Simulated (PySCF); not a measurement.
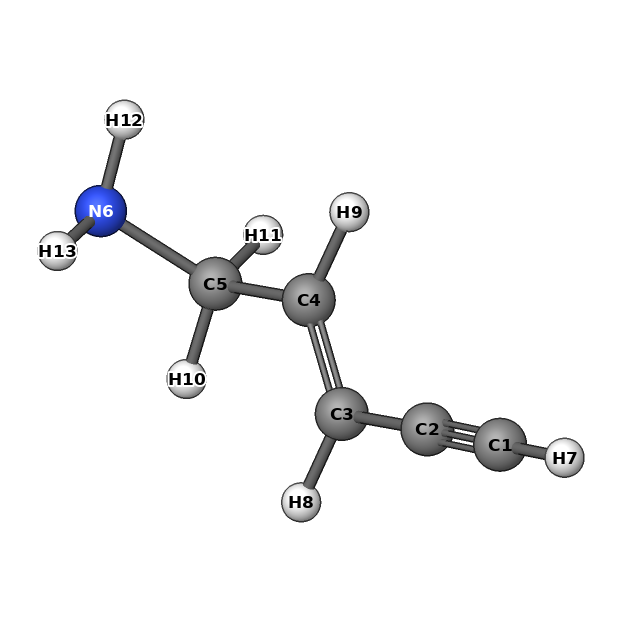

The questions are on isotropic NMR shieldings of the C atoms. The computed structure is the end point of a PBE0-D3(BJ)/def2-SVP optimisation. No frequency run is at hand to confirm it as a minimum. Properties computed with GIAO PBE0/pcSseg-1 NMR shielding, non-relativistic, IEF-PCM methanol (PySCF 2.14.0).

Give the isotropic NMR shieldings of the C atoms atom by atom.

```json
{"atom": "C1", "σ (ppm)": "97.6"}
{"atom": "C2", "σ (ppm)": "98.6"}
{"atom": "C3", "σ (ppm)": "70.9"}
{"atom": "C4", "σ (ppm)": "21.8"}
{"atom": "C5", "σ (ppm)": "136.0"}
```

The PBE0/pcSseg-1 NMR shielding run behind this (13 atoms in its input) needed 9.7 s on one thread (processor not recorded).
